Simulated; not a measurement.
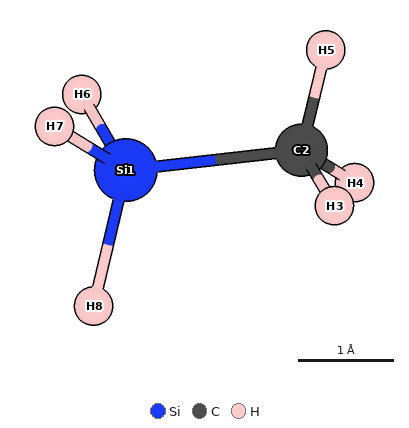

*The input geometry (ball-and-stick view, seen at a tilt; atoms are numbered from 1 in the order of the input).*

Bond lengths as drawn: C–H 1.10 Å, C–Si 1.88 Å and H–Si 1.49 Å.

**Run report: CH$_{6}$Si, molecular dynamics (part 1 of 4)**

- system: CH$_{6}$Si
- method: RKS CAM-B3LYP/def2-SVP

It belongs to a series of runs on one base structure; here: dynamics from the start. Figures and captions count atoms from 1; the log counts them from 0 in places.

## The input
```yaml
crystal:
  periodic: [false, false, false]
  atoms:
    - { symbol: Si, position_ang: [0.000302, -1.8e-05, 0.002561] }
    - { symbol: C, position_ang: [7.9e-05, -1.7e-05, 1.880659] }
    - { symbol: H, position_ang: [-1.022469, -0.106373, 2.273292] }
    - { symbol: H, position_ang: [0.603391, -0.832345, 2.273501] }
    - { symbol: H, position_ang: [0.419173, 0.938675, 2.273458] }
    - { symbol: H, position_ang: [1.387288, 0.148794, -0.523308] }
    - { symbol: H, position_ang: [-0.821877, 1.126685, -0.523706] }
    - { symbol: H, position_ang: [-0.564488, -1.275401, -0.523557] }
basis:
  gaussian: { orbitals: def2-SVP }
hamiltonian:
  xc: cam_b3lyp
md:
  timestep: 0.5
  n_steps: 300
  ensemble: nvt_langevin
  temperature: 700.0
  initial_velocities: maxwell_boltzmann
  seed: 394019
  friction: 0.005
```

Launch command:
```bash
dft run input.yaml --threads 1 --pin off --max-ram 2048MiB --backend cpu --events-out ev --progress --plain --runs-dir out
```

## Log
```
Engine: dft, x86_64-unknown-linux-gnu
Functional definition: CAM-B3LYP
  parameter alpha = 0.19
  parameter beta = 0.46
  parameter omega = 0.33/bohr
  parameter ac = 0.81
  exchange = (1 - alpha - beta)*b88_x + beta*b88_x_sr(omega) + alpha*exact_x + beta*exact_x_lr(omega)
  correlation = (1 - ac)*vwn5_c + ac*lyp_c
666 factors; integrals over basis functions are off by at most 4.1e-4 eV
262 factors; integrals over basis functions are off by at most 8.5e-7 eV
mean field evaluation 1: about -9005.9083 eV, gradient 3.3e1 eV
mean field evaluation 2: about -9006.3005 eV, gradient 2.9e1 eV
mean field evaluation 4: about -9008.5069 eV, gradient 1.6e-1 eV
mean field evaluation 8: about -9008.5054 eV, gradient 1.1e-3 eV
mean field -9008.50536408 eV, -331.0564659457 hartree, gradient 2.2e-5 eV, S^2 0.000000; 0 other end points of the search recorded, 0 dependent functions left out
the calculation of the forces begins
reference -9008.50547269 eV, -331.0564699371 hartree; 13, 13 occupied and 49, 49 virtual orbitals, 666 factors
md step     0: t =     0.00 fs  T =   612.5 K  F+E_penalty+E_count = -9008.50536408 eV  E_kin = 0.633374 eV  (20 SCF iters)
these checks for a lower state are left out or cut short: starts, cluster_reference, orbital_swaps, neighbouring_geometries, increment
666 factors; integrals over basis functions are off by at most 4.1e-4 eV
262 factors; integrals over basis functions are off by at most 8.4e-7 eV
mean field evaluation 16: about -9008.5004 eV, gradient 2.0e-5 eV
mean field -9008.50036031 eV, -331.0562820604 hartree, gradient 2.0e-5 eV, S^2 0.000000; 0 other end points of the search recorded, 0 dependent functions left out
the calculation of the forces begins
reference -9008.50046889 eV, -331.0562860506 hartree; 13, 13 occupied and 49, 49 virtual orbitals, 666 factors
md step     1: t =     0.50 fs  T =   602.1 K  F+E_penalty+E_count = -9008.50036031 eV  E_kin = 0.622571 eV  (21 SCF iters)
[... from here on the SCF iterations and repeated set-up lines of each step are left out, up to the last step ...]
md step     2: t =     1.00 fs  T =   614.6 K  F+E_penalty+E_count = -9008.48655793 eV  E_kin = 0.635501 eV  (21 SCF iters)
md step     3: t =     1.50 fs  T =   571.7 K  F+E_penalty+E_count = -9008.46674776 eV  E_kin = 0.591181 eV  (21 SCF iters)
md step     4: t =     2.00 fs  T =   560.8 K  F+E_penalty+E_count = -9008.44396262 eV  E_kin = 0.579928 eV  (21 SCF iters)
md step     5: t =     2.50 fs  T =   547.7 K  F+E_penalty+E_count = -9008.42021336 eV  E_kin = 0.566358 eV  (21 SCF iters)
md step     6: t =     3.00 fs  T =   543.7 K  F+E_penalty+E_count = -9008.39788027 eV  E_kin = 0.562259 eV  (21 SCF iters)
md step     7: t =     3.50 fs  T =   556.4 K  F+E_penalty+E_count = -9008.37884385 eV  E_kin = 0.575402 eV  (21 SCF iters)
md step     8: t =     4.00 fs  T =   516.3 K  F+E_penalty+E_count = -9008.36443080 eV  E_kin = 0.533909 eV  (21 SCF iters)
md step     9: t =     4.50 fs  T =   517.7 K  F+E_penalty+E_count = -9008.35409899 eV  E_kin = 0.535321 eV  (22 SCF iters)
md step    10: t =     5.00 fs  T =   500.2 K  F+E_penalty+E_count = -9008.34475296 eV  E_kin = 0.517224 eV  (21 SCF iters)
md step    11: t =     5.50 fs  T =   526.1 K  F+E_penalty+E_count = -9008.33312097 eV  E_kin = 0.544064 eV  (21 SCF iters)
md step    12: t =     6.00 fs  T =   514.8 K  F+E_penalty+E_count = -9008.31696688 eV  E_kin = 0.532343 eV  (21 SCF iters)
md step    13: t =     6.50 fs  T =   531.9 K  F+E_penalty+E_count = -9008.29599214 eV  E_kin = 0.550054 eV  (21 SCF iters)
md step    14: t =     7.00 fs  T =   528.4 K  F+E_penalty+E_count = -9008.27175748 eV  E_kin = 0.546393 eV  (21 SCF iters)
md step    15: t =     7.50 fs  T =   493.3 K  F+E_penalty+E_count = -9008.24636607 eV  E_kin = 0.510118 eV  (21 SCF iters)
md step    16: t =     8.00 fs  T =   476.8 K  F+E_penalty+E_count = -9008.22214776 eV  E_kin = 0.493074 eV  (22 SCF iters)
md step    17: t =     8.50 fs  T =   463.2 K  F+E_penalty+E_count = -9008.20294282 eV  E_kin = 0.478972 eV  (22 SCF iters)
md step    18: t =     9.00 fs  T =   455.1 K  F+E_penalty+E_count = -9008.19096665 eV  E_kin = 0.470645 eV  (21 SCF iters)
md step    19: t =     9.50 fs  T =   441.0 K  F+E_penalty+E_count = -9008.18612657 eV  E_kin = 0.456062 eV  (23 SCF iters)
md step    20: t =    10.00 fs  T =   422.8 K  F+E_penalty+E_count = -9008.18853961 eV  E_kin = 0.437196 eV  (23 SCF iters)
md step    21: t =    10.50 fs  T =   445.3 K  F+E_penalty+E_count = -9008.19689599 eV  E_kin = 0.460519 eV  (23 SCF iters)
md step    22: t =    11.00 fs  T =   446.4 K  F+E_penalty+E_count = -9008.20858843 eV  E_kin = 0.461610 eV  (22 SCF iters)
md step    23: t =    11.50 fs  T =   502.3 K  F+E_penalty+E_count = -9008.22294777 eV  E_kin = 0.519421 eV  (22 SCF iters)
md step    24: t =    12.00 fs  T =   517.2 K  F+E_penalty+E_count = -9008.23887389 eV  E_kin = 0.534805 eV  (22 SCF iters)
md step    25: t =    12.50 fs  T =   529.5 K  F+E_penalty+E_count = -9008.25525923 eV  E_kin = 0.547544 eV  (22 SCF iters)
md step    26: t =    13.00 fs  T =   528.9 K  F+E_penalty+E_count = -9008.26967093 eV  E_kin = 0.546892 eV  (22 SCF iters)
md step    27: t =    13.50 fs  T =   485.9 K  F+E_penalty+E_count = -9008.28189077 eV  E_kin = 0.502443 eV  (22 SCF iters)
md step    28: t =    14.00 fs  T =   520.3 K  F+E_penalty+E_count = -9008.29427125 eV  E_kin = 0.538073 eV  (22 SCF iters)
md step    29: t =    14.50 fs  T =   533.4 K  F+E_penalty+E_count = -9008.30509872 eV  E_kin = 0.551608 eV  (21 SCF iters)
md step    30: t =    15.00 fs  T =   546.0 K  F+E_penalty+E_count = -9008.31220108 eV  E_kin = 0.564620 eV  (21 SCF iters)
md step    31: t =    15.50 fs  T =   556.5 K  F+E_penalty+E_count = -9008.31730849 eV  E_kin = 0.575490 eV  (21 SCF iters)
md step    32: t =    16.00 fs  T =   578.5 K  F+E_penalty+E_count = -9008.32033953 eV  E_kin = 0.598207 eV  (21 SCF iters)
md step    33: t =    16.50 fs  T =   586.0 K  F+E_penalty+E_count = -9008.32186710 eV  E_kin = 0.605941 eV  (21 SCF iters)
md step    34: t =    17.00 fs  T =   580.4 K  F+E_penalty+E_count = -9008.32421201 eV  E_kin = 0.600154 eV  (21 SCF iters)
md step    35: t =    17.50 fs  T =   571.9 K  F+E_penalty+E_count = -9008.32868155 eV  E_kin = 0.591388 eV  (21 SCF iters)
md step    36: t =    18.00 fs  T =   578.1 K  F+E_penalty+E_count = -9008.33564138 eV  E_kin = 0.597836 eV  (21 SCF iters)
md step    37: t =    18.50 fs  T =   582.7 K  F+E_penalty+E_count = -9008.34400592 eV  E_kin = 0.602513 eV  (22 SCF iters)
md step    38: t =    19.00 fs  T =   617.4 K  F+E_penalty+E_count = -9008.35101466 eV  E_kin = 0.638454 eV  (21 SCF iters)
md step    39: t =    19.50 fs  T =   633.7 K  F+E_penalty+E_count = -9008.35538918 eV  E_kin = 0.655284 eV  (21 SCF iters)
md step    40: t =    20.00 fs  T =   636.6 K  F+E_penalty+E_count = -9008.35625466 eV  E_kin = 0.658272 eV  (21 SCF iters)
md step    41: t =    20.50 fs  T =   641.3 K  F+E_penalty+E_count = -9008.35344521 eV  E_kin = 0.663184 eV  (21 SCF iters)
md step    42: t =    21.00 fs  T =   607.3 K  F+E_penalty+E_count = -9008.34705751 eV  E_kin = 0.627947 eV  (21 SCF iters)
md step    43: t =    21.50 fs  T =   605.8 K  F+E_penalty+E_count = -9008.33539948 eV  E_kin = 0.626470 eV  (21 SCF iters)
md step    44: t =    22.00 fs  T =   594.2 K  F+E_penalty+E_count = -9008.31757467 eV  E_kin = 0.614465 eV  (21 SCF iters)
md step    45: t =    22.50 fs  T =   589.8 K  F+E_penalty+E_count = -9008.29684911 eV  E_kin = 0.609895 eV  (21 SCF iters)
md step    46: t =    23.00 fs  T =   559.6 K  F+E_penalty+E_count = -9008.27779133 eV  E_kin = 0.578626 eV  (21 SCF iters)
md step    47: t =    23.50 fs  T =   568.0 K  F+E_penalty+E_count = -9008.26329386 eV  E_kin = 0.587351 eV  (21 SCF iters)
md step    48: t =    24.00 fs  T =   569.8 K  F+E_penalty+E_count = -9008.25542632 eV  E_kin = 0.589269 eV  (22 SCF iters)
md step    49: t =    24.50 fs  T =   563.8 K  F+E_penalty+E_count = -9008.25282200 eV  E_kin = 0.582984 eV  (22 SCF iters)
md step    50: t =    25.00 fs  T =   564.7 K  F+E_penalty+E_count = -9008.25422572 eV  E_kin = 0.583911 eV  (22 SCF iters)
md step    51: t =    25.50 fs  T =   582.4 K  F+E_penalty+E_count = -9008.25876342 eV  E_kin = 0.602228 eV  (21 SCF iters)
md step    52: t =    26.00 fs  T =   581.0 K  F+E_penalty+E_count = -9008.26664195 eV  E_kin = 0.600753 eV  (21 SCF iters)
md step    53: t =    26.50 fs  T =   579.9 K  F+E_penalty+E_count = -9008.27748826 eV  E_kin = 0.599714 eV  (21 SCF iters)
md step    54: t =    27.00 fs  T =   552.1 K  F+E_penalty+E_count = -9008.28859510 eV  E_kin = 0.570960 eV  (21 SCF iters)
md step    55: t =    27.50 fs  T =   560.4 K  F+E_penalty+E_count = -9008.29742377 eV  E_kin = 0.579498 eV  (21 SCF iters)
md step    56: t =    28.00 fs  T =   558.7 K  F+E_penalty+E_count = -9008.30122635 eV  E_kin = 0.577725 eV  (21 SCF iters)
md step    57: t =    28.50 fs  T =   531.2 K  F+E_penalty+E_count = -9008.29833583 eV  E_kin = 0.549333 eV  (21 SCF iters)
md step    58: t =    29.00 fs  T =   541.1 K  F+E_penalty+E_count = -9008.29119396 eV  E_kin = 0.559545 eV  (21 SCF iters)
md step    59: t =    29.50 fs  T =   563.3 K  F+E_penalty+E_count = -9008.28338398 eV  E_kin = 0.582499 eV  (21 SCF iters)
md step    60: t =    30.00 fs  T =   565.3 K  F+E_penalty+E_count = -9008.27658699 eV  E_kin = 0.584588 eV  (21 SCF iters)
md step    61: t =    30.50 fs  T =   549.3 K  F+E_penalty+E_count = -9008.27210254 eV  E_kin = 0.568047 eV  (21 SCF iters)
md step    62: t =    31.00 fs  T =   561.6 K  F+E_penalty+E_count = -9008.27245059 eV  E_kin = 0.580782 eV  (22 SCF iters)
md step    63: t =    31.50 fs  T =   565.6 K  F+E_penalty+E_count = -9008.27565012 eV  E_kin = 0.584885 eV  (21 SCF iters)
md step    64: t =    32.00 fs  T =   544.7 K  F+E_penalty+E_count = -9008.27993654 eV  E_kin = 0.563220 eV  (21 SCF iters)
md step    65: t =    32.50 fs  T =   567.8 K  F+E_penalty+E_count = -9008.28684821 eV  E_kin = 0.587171 eV  (21 SCF iters)
md step    66: t =    33.00 fs  T =   611.0 K  F+E_penalty+E_count = -9008.29542957 eV  E_kin = 0.631796 eV  (21 SCF iters)
md step    67: t =    33.50 fs  T =   603.5 K  F+E_penalty+E_count = -9008.30571590 eV  E_kin = 0.624025 eV  (21 SCF iters)
md step    68: t =    34.00 fs  T =   585.3 K  F+E_penalty+E_count = -9008.31625124 eV  E_kin = 0.605239 eV  (21 SCF iters)
md step    69: t =    34.50 fs  T =   599.5 K  F+E_penalty+E_count = -9008.32635175 eV  E_kin = 0.619943 eV  (21 SCF iters)
md step    70: t =    35.00 fs  T =   588.0 K  F+E_penalty+E_count = -9008.33502808 eV  E_kin = 0.608037 eV  (21 SCF iters)
md step    71: t =    35.50 fs  T =   610.6 K  F+E_penalty+E_count = -9008.33969179 eV  E_kin = 0.631451 eV  (21 SCF iters)
md step    72: t =    36.00 fs  T =   582.2 K  F+E_penalty+E_count = -9008.33815836 eV  E_kin = 0.602027 eV  (21 SCF iters)
md step    73: t =    36.50 fs  T =   577.5 K  F+E_penalty+E_count = -9008.32980786 eV  E_kin = 0.597174 eV  (21 SCF iters)
md step    74: t =    37.00 fs  T =   567.5 K  F+E_penalty+E_count = -9008.31637526 eV  E_kin = 0.586822 eV  (21 SCF iters)
md step    75: t =    37.50 fs  T =   528.0 K  F+E_penalty+E_count = -9008.29858744 eV  E_kin = 0.545970 eV  (21 SCF iters)
md step    76: t =    38.00 fs  T =   534.9 K  F+E_penalty+E_count = -9008.27747273 eV  E_kin = 0.553122 eV  (21 SCF iters)
md step    77: t =    38.50 fs  T =   496.7 K  F+E_penalty+E_count = -9008.25735648 eV  E_kin = 0.513597 eV  (21 SCF iters)
md step    78: t =    39.00 fs  T =   491.4 K  F+E_penalty+E_count = -9008.24387047 eV  E_kin = 0.508097 eV  (21 SCF iters)
md step    79: t =    39.50 fs  T =   484.2 K  F+E_penalty+E_count = -9008.23886881 eV  E_kin = 0.500692 eV  (21 SCF iters)
md step    80: t =    40.00 fs  T =   519.6 K  F+E_penalty+E_count = -9008.24275048 eV  E_kin = 0.537338 eV  (21 SCF iters)
md step    81: t =    40.50 fs  T =   529.3 K  F+E_penalty+E_count = -9008.25284248 eV  E_kin = 0.547335 eV  (21 SCF iters)
md step    82: t =    41.00 fs  T =   558.9 K  F+E_penalty+E_count = -9008.26613427 eV  E_kin = 0.577919 eV  (21 SCF iters)
md step    83: t =    41.50 fs  T =   569.7 K  F+E_penalty+E_count = -9008.27787071 eV  E_kin = 0.589117 eV  (21 SCF iters)
md step    84: t =    42.00 fs  T =   577.4 K  F+E_penalty+E_count = -9008.28224938 eV  E_kin = 0.597101 eV  (21 SCF iters)
md step    85: t =    42.50 fs  T =   602.9 K  F+E_penalty+E_count = -9008.27788943 eV  E_kin = 0.623442 eV  (21 SCF iters)
md step    86: t =    43.00 fs  T =   564.1 K  F+E_penalty+E_count = -9008.26466896 eV  E_kin = 0.583369 eV  (21 SCF iters)
md step    87: t =    43.50 fs  T =   558.4 K  F+E_penalty+E_count = -9008.24466383 eV  E_kin = 0.577395 eV  (21 SCF iters)
md step    88: t =    44.00 fs  T =   550.9 K  F+E_penalty+E_count = -9008.22200693 eV  E_kin = 0.569719 eV  (21 SCF iters)
md step    89: t =    44.50 fs  T =   525.7 K  F+E_penalty+E_count = -9008.20434364 eV  E_kin = 0.543595 eV  (21 SCF iters)
md step    90: t =    45.00 fs  T =   501.3 K  F+E_penalty+E_count = -9008.19727175 eV  E_kin = 0.518409 eV  (21 SCF iters)
md step    91: t =    45.50 fs  T =   476.4 K  F+E_penalty+E_count = -9008.20139805 eV  E_kin = 0.492672 eV  (22 SCF iters)
md step    92: t =    46.00 fs  T =   473.0 K  F+E_penalty+E_count = -9008.21352418 eV  E_kin = 0.489139 eV  (22 SCF iters)
md step    93: t =    46.50 fs  T =   469.4 K  F+E_penalty+E_count = -9008.23146803 eV  E_kin = 0.485405 eV  (21 SCF iters)
md step    94: t =    47.00 fs  T =   510.1 K  F+E_penalty+E_count = -9008.25453817 eV  E_kin = 0.527508 eV  (21 SCF iters)
md step    95: t =    47.50 fs  T =   536.4 K  F+E_penalty+E_count = -9008.27845953 eV  E_kin = 0.554663 eV  (21 SCF iters)
md step    96: t =    48.00 fs  T =   564.4 K  F+E_penalty+E_count = -9008.29882735 eV  E_kin = 0.583587 eV  (21 SCF iters)
md step    97: t =    48.50 fs  T =   569.0 K  F+E_penalty+E_count = -9008.31384896 eV  E_kin = 0.588405 eV  (21 SCF iters)
md step    98: t =    49.00 fs  T =   576.4 K  F+E_penalty+E_count = -9008.32268753 eV  E_kin = 0.596056 eV  (21 SCF iters)
md step    99: t =    49.50 fs  T =   587.0 K  F+E_penalty+E_count = -9008.32635928 eV  E_kin = 0.607037 eV  (21 SCF iters)
md step   100: t =    50.00 fs  T =   621.6 K  F+E_penalty+E_count = -9008.32914064 eV  E_kin = 0.642750 eV  (21 SCF iters)
md step   101: t =    50.50 fs  T =   619.7 K  F+E_penalty+E_count = -9008.33266850 eV  E_kin = 0.640819 eV  (21 SCF iters)
md step   102: t =    51.00 fs  T =   646.0 K  F+E_penalty+E_count = -9008.33526059 eV  E_kin = 0.668017 eV  (21 SCF iters)
md step   103: t =    51.50 fs  T =   635.4 K  F+E_penalty+E_count = -9008.33443280 eV  E_kin = 0.657033 eV  (22 SCF iters)
md step   104: t =    52.00 fs  T =   620.4 K  F+E_penalty+E_count = -9008.32964811 eV  E_kin = 0.641519 eV  (22 SCF iters)
md step   105: t =    52.50 fs  T =   631.5 K  F+E_penalty+E_count = -9008.32200739 eV  E_kin = 0.653037 eV  (22 SCF iters)
md step   106: t =    53.00 fs  T =   644.3 K  F+E_penalty+E_count = -9008.31281835 eV  E_kin = 0.666287 eV  (23 SCF iters)
md step   107: t =    53.50 fs  T =   644.4 K  F+E_penalty+E_count = -9008.30421101 eV  E_kin = 0.666324 eV  (23 SCF iters)
md step   108: t =    54.00 fs  T =   650.6 K  F+E_penalty+E_count = -9008.29754883 eV  E_kin = 0.672724 eV  (23 SCF iters)
md step   109: t =    54.50 fs  T =   632.8 K  F+E_penalty+E_count = -9008.29638261 eV  E_kin = 0.654354 eV  (22 SCF iters)
md step   110: t =    55.00 fs  T =   635.5 K  F+E_penalty+E_count = -9008.30451632 eV  E_kin = 0.657156 eV  (22 SCF iters)
md step   111: t =    55.50 fs  T =   659.4 K  F+E_penalty+E_count = -9008.32071733 eV  E_kin = 0.681908 eV  (21 SCF iters)
md step   112: t =    56.00 fs  T =   691.0 K  F+E_penalty+E_count = -9008.33887072 eV  E_kin = 0.714509 eV  (21 SCF iters)
md step   113: t =    56.50 fs  T =   697.3 K  F+E_penalty+E_count = -9008.35172840 eV  E_kin = 0.721039 eV  (21 SCF iters)
md step   114: t =    57.00 fs  T =   692.2 K  F+E_penalty+E_count = -9008.35634132 eV  E_kin = 0.715763 eV  (22 SCF iters)
md step   115: t =    57.50 fs  T =   688.5 K  F+E_penalty+E_count = -9008.34905251 eV  E_kin = 0.711950 eV  (22 SCF iters)
md step   116: t =    58.00 fs  T =   667.1 K  F+E_penalty+E_count = -9008.32763113 eV  E_kin = 0.689797 eV  (21 SCF iters)
md step   117: t =    58.50 fs  T =   666.5 K  F+E_penalty+E_count = -9008.29448663 eV  E_kin = 0.689214 eV  (21 SCF iters)
md step   118: t =    59.00 fs  T =   588.9 K  F+E_penalty+E_count = -9008.25285941 eV  E_kin = 0.608954 eV  (21 SCF iters)
md step   119: t =    59.50 fs  T =   524.3 K  F+E_penalty+E_count = -9008.20982290 eV  E_kin = 0.542136 eV  (21 SCF iters)
md step   120: t =    60.00 fs  T =   478.1 K  F+E_penalty+E_count = -9008.17130306 eV  E_kin = 0.494390 eV  (21 SCF iters)
md step   121: t =    60.50 fs  T =   439.0 K  F+E_penalty+E_count = -9008.14298677 eV  E_kin = 0.454002 eV  (21 SCF iters)
md step   122: t =    61.00 fs  T =   430.4 K  F+E_penalty+E_count = -9008.13114925 eV  E_kin = 0.445027 eV  (22 SCF iters)
md step   123: t =    61.50 fs  T =   438.8 K  F+E_penalty+E_count = -9008.13656472 eV  E_kin = 0.453756 eV  (22 SCF iters)
md step   124: t =    62.00 fs  T =   441.6 K  F+E_penalty+E_count = -9008.15278052 eV  E_kin = 0.456603 eV  (21 SCF iters)
md step   125: t =    62.50 fs  T =   472.3 K  F+E_penalty+E_count = -9008.16977932 eV  E_kin = 0.488406 eV  (21 SCF iters)
md step   126: t =    63.00 fs  T =   475.6 K  F+E_penalty+E_count = -9008.17992053 eV  E_kin = 0.491781 eV  (21 SCF iters)
md step   127: t =    63.50 fs  T =   470.5 K  F+E_penalty+E_count = -9008.17854110 eV  E_kin = 0.486517 eV  (21 SCF iters)
md step   128: t =    64.00 fs  T =   444.7 K  F+E_penalty+E_count = -9008.16449055 eV  E_kin = 0.459895 eV  (21 SCF iters)
md step   129: t =    64.50 fs  T =   433.6 K  F+E_penalty+E_count = -9008.14160703 eV  E_kin = 0.448336 eV  (21 SCF iters)
md step   130: t =    65.00 fs  T =   431.7 K  F+E_penalty+E_count = -9008.11496159 eV  E_kin = 0.446423 eV  (21 SCF iters)
md step   131: t =    65.50 fs  T =   427.7 K  F+E_penalty+E_count = -9008.08882705 eV  E_kin = 0.442229 eV  (21 SCF iters)
md step   132: t =    66.00 fs  T =   383.1 K  F+E_penalty+E_count = -9008.07035562 eV  E_kin = 0.396115 eV  (21 SCF iters)
md step   133: t =    66.50 fs  T =   401.0 K  F+E_penalty+E_count = -9008.06188922 eV  E_kin = 0.414670 eV  (21 SCF iters)
md step   134: t =    67.00 fs  T =   413.2 K  F+E_penalty+E_count = -9008.06299361 eV  E_kin = 0.427233 eV  (21 SCF iters)
md step   135: t =    67.50 fs  T =   412.2 K  F+E_penalty+E_count = -9008.07240214 eV  E_kin = 0.426260 eV  (22 SCF iters)
md step   136: t =    68.00 fs  T =   438.7 K  F+E_penalty+E_count = -9008.08459154 eV  E_kin = 0.453649 eV  (22 SCF iters)
md step   137: t =    68.50 fs  T =   440.6 K  F+E_penalty+E_count = -9008.09670322 eV  E_kin = 0.455623 eV  (22 SCF iters)
md step   138: t =    69.00 fs  T =   465.6 K  F+E_penalty+E_count = -9008.10945161 eV  E_kin = 0.481510 eV  (21 SCF iters)
md step   139: t =    69.50 fs  T =   466.4 K  F+E_penalty+E_count = -9008.12542550 eV  E_kin = 0.482336 eV  (22 SCF iters)
md step   140: t =    70.00 fs  T =   496.7 K  F+E_penalty+E_count = -9008.14572016 eV  E_kin = 0.513663 eV  (22 SCF iters)
md step   141: t =    70.50 fs  T =   518.8 K  F+E_penalty+E_count = -9008.17322864 eV  E_kin = 0.536528 eV  (22 SCF iters)
md step   142: t =    71.00 fs  T =   526.0 K  F+E_penalty+E_count = -9008.20816005 eV  E_kin = 0.543918 eV  (22 SCF iters)
md step   143: t =    71.50 fs  T =   573.5 K  F+E_penalty+E_count = -9008.24692161 eV  E_kin = 0.593073 eV  (22 SCF iters)
md step   144: t =    72.00 fs  T =   616.4 K  F+E_penalty+E_count = -9008.28609385 eV  E_kin = 0.637380 eV  (22 SCF iters)
md step   145: t =    72.50 fs  T =   617.1 K  F+E_penalty+E_count = -9008.31991251 eV  E_kin = 0.638143 eV  (21 SCF iters)
```

Cost: the CAM-B3LYP/def2-SVP dynamics run behind this (8 atoms in its input) took 4.2 min of wall time on one thread of Intel Xeon 6975P-C (Granite Rapids), with a peak memory of 0.13 GiB. The host was shared, and the program was a development build.
